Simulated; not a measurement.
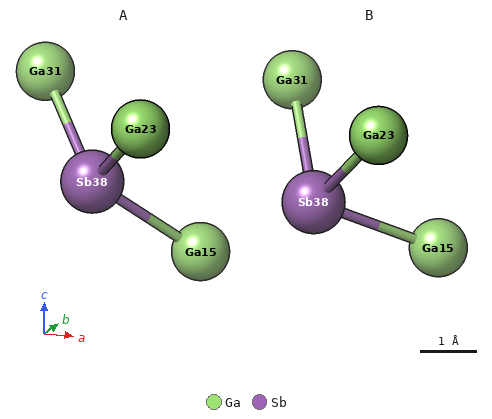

Two geometries of a defect cell of composition Ga$_{31}$Sb$_{31}$, drawn at one scale. One is the start of a relaxation, the other its converged end. The picture is a ball-and-stick view of the atoms within 4.2 Å of the atom that moves most (axes of the cell of the calculation (origin shifted)), seen slightly off an axis.

Level of theory: DFT, PBEsol, PAW, plane waves. Set-up: plane-wave cutoff 420 eV; k-point mesh 1 × 1 × 1; mesh shifted by (0.25, 0.25, 0.25); no spin polarisation; atoms relaxed in a fixed cell; force threshold 0.03 eV/Å; at most 80 steps.

Which of the two is the end point?

Answer. Structure B is the relaxed one. The largest move is that of Sb38, 0.59 Å along [−1 −1 −1]. By element the largest moves are Sb 0.59 Å, Ga 0.56 Å. The cell doesn't change. Among the contacts that change: Ga15–Sb38 2.605 → 2.688 Å, Ga23–Sb38 2.682 → 2.688 Å. Among the angles between lasting bonds that change: Ga15–Sb38–Ga31 111.2° → 97.1°, Ga15–Sb38–Ga23 108.8° → 97.1°. After 6 geometry steps the energy has fallen by 1.469 eV per cell of the calculation. The largest force component goes from 0.82 to 0.0081 eV/Å.

The PBEsol relaxation behind this (62 atoms in its input) took 8.5 s (wall time) on one NVIDIA GB200 GPU, with 8 threads of Arm Neoverse V2. Launch command: `dft run in.yaml --threads 8 --pin off --max-ram 118750MiB --runs-dir r --events-out ev --progress --plain --backend cuda --devices 0, --max-vram 170GiB`. The host was shared, and the program was a development build.
